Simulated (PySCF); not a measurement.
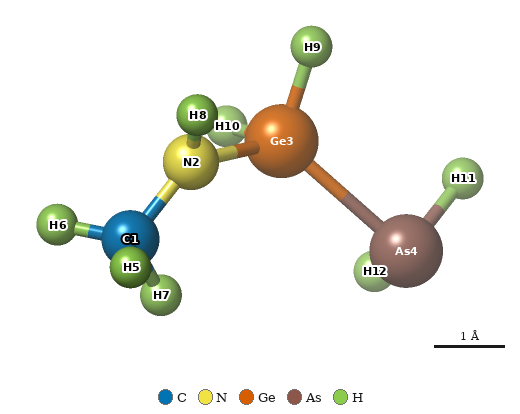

The structure (ball-and-stick view, seen at a tilt; atoms are numbered from 1 in the order of the input). Sticks mark near contacts. Bond lengths as drawn: As–Ge 2.40 Å, As–H 1.47 to 1.54 Å, C–H 1.10 to 1.19 Å, C–N 1.42 Å, Ge–H 1.45 to 1.52 Å, Ge–N 1.79 Å and H–N 1.01 Å.

CH8AsGeN: NMR shielding calculation

The run: NMR shielding calculation of CH8AsGeN, SMILES C[NH][GeH2][AsH2]. Method and program: GIAO PBE0/pcSseg-1 NMR shielding, non-relativistic, gas phase (PySCF 2.14.0).

The geometry comes from this level: GFN2-xTB, MD frame at 425 fs, 600 K. It belongs to a series of runs on one base structure; here: MD frame at 425 fs, 600 K. Figures and captions count atoms from 1; the log counts them from 0 in places.

Input
```
{"job": {"kind": "nmr", "xc": "PBE0", "basis": "pcSseg-1", "pop": false}, "charge": 0, "multiplicity": 1}
C     -2.511900     0.658600     0.615900
N     -1.271600     1.277400     0.933100
Ge     0.410300     0.721100     0.711300
As     1.094600    -1.382700     1.637800
H     -3.209000     0.606100     1.470100
H     -3.062700     1.148100    -0.201400
H     -2.188200    -0.436900     0.284900
H     -1.260900     2.062200     1.564000
H      1.235100     1.842700     1.106000
H      0.569000     0.810900    -0.798600
H      2.567100    -0.987100     1.423100
H      1.304100    -1.884100     0.273700
```

The first line tells a small driver script what to run in PySCF; the rest is the geometry in Å.

Run on 1 CPU thread, shared host.

Launch command:
```bash
OMP_NUM_THREADS=1 python <driver script> task.json out
```

What the program printed
```
coarse grid: 44824 points
cycle   1  E = -4409.3289600877  dE = -1.262e+00  |g| = 1.113e+00  |ddm| = 3.196e+00
cycle   2  E = -4409.2709239283  dE =  5.804e-02  |g| = 1.097e+00  |ddm| = 1.132e+00
cycle   3  E = -4409.3965799193  dE = -1.257e-01  |g| = 2.278e-01  |ddm| = 8.955e-01
cycle   4  E = -4409.4063679593  dE = -9.788e-03  |g| = 6.813e-02  |ddm| = 2.340e-01
cycle   5  E = -4409.4071067473  dE = -7.388e-04  |g| = 1.183e-02  |ddm| = 6.271e-02
cycle   6  E = -4409.4071289758  dE = -2.223e-05  |g| = 2.432e-03  |ddm| = 1.154e-02
cycle   7  E = -4409.4071297835  dE = -8.077e-07  |g| = 5.925e-04  |ddm| = 2.761e-03
final grid: 91288 points
cycle   8  E = -4409.4071714156  dE = -1.757e-08  |g| = 7.438e-04  |ddm| = 2.062e-03
cycle   9  E = -4409.4071713759  dE =  3.975e-08  |g| = 9.613e-04  |ddm| = 1.737e-03
cycle  10  E = -4409.4071714954  dE = -1.195e-07  |g| = 7.006e-05  |ddm| = 8.989e-04
cycle  11  E = -4409.4071714963  dE = -9.477e-10  |g| = 1.776e-05  |ddm| = 7.912e-05
```

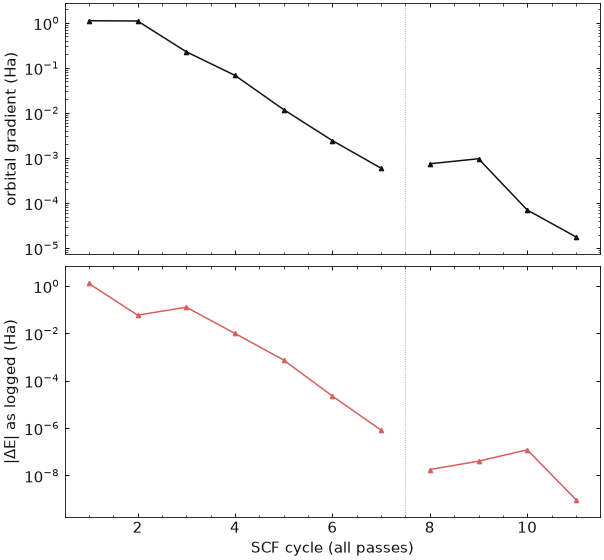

Convergence of the self-consistent field: orbital gradient and size of the energy change against the SCF cycle. The dotted line marks the change from a coarse to the final integration grid. The first 7 cycles use a coarse grid, the final grid takes over at cycle 8, and the field converges after 11 cycles in all.

```
converged SCF energy = -4409.4071714963

GIAO shielding tensors (ppm)
atom      isotropic    diamagn.    paramagn.     s11        s22        s33       span
  0 C      146.016     243.682     -97.666    124.085    137.522    176.441     52.357
  1 N      268.386     324.745     -56.359    223.227    257.934    323.997    100.770
  2 Ge    1413.942    2757.034   -1343.092   1177.572   1425.007   1639.246    461.675
  3 As    2033.791    2877.814    -844.023   1855.305   2068.445   2177.622    322.318
  4 H       28.130      27.232       0.899     23.314     25.861     35.215     11.901
  5 H       28.193      28.080       0.114     22.879     25.780     35.921     13.042
  6 H       27.039      28.151      -1.112     20.993     27.078     33.047     12.054
  7 H       32.307      31.930       0.377     20.107     31.833     44.979     24.872
  8 H       27.685      31.206      -3.521     19.465     23.560     40.030     20.566
  9 H       26.262      30.203      -3.941     17.517     23.046     38.223     20.707
 10 H       29.758      28.475       1.283     22.405     24.524     42.345     19.940
 11 H       30.336      30.611      -0.275     21.947     25.280     43.782     21.835
```

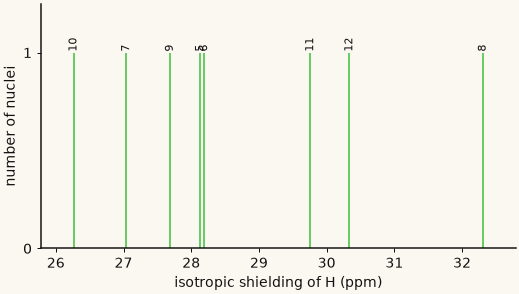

Isotropic shieldings of the hydrogen nuclei in this fixed geometry, labelled by atom number; shielding grows to the right, so chemical shift grows to the left. The least shielded is H10 (26.3 ppm), the most shielded H8 (32.3 ppm).

Key numbers

| quantity | value |
| --- | --- |
| outcome | converged |
| total energy | −4409.407171 hartree |
| HOMO | −6.25 eV |
| LUMO | −0.03 eV |
| dipole moment | 0.85 D |
| isotropic shielding, C | 146.0 ppm |
| isotropic shielding, N | 268.4 ppm |
| isotropic shielding, Ge | 1413.9 ppm |
| isotropic shielding, As | 2033.8 ppm |
| isotropic shielding, H | 26.3 to 32.3 ppm |
| wall time | 39 s |
| peak memory | 0.84 GiB |

Spin–orbit coupling is left out, which matters for the heavy atoms.

Hardware used: one thread of Intel Xeon at 2.5 GHz. The machine was shared with other jobs.
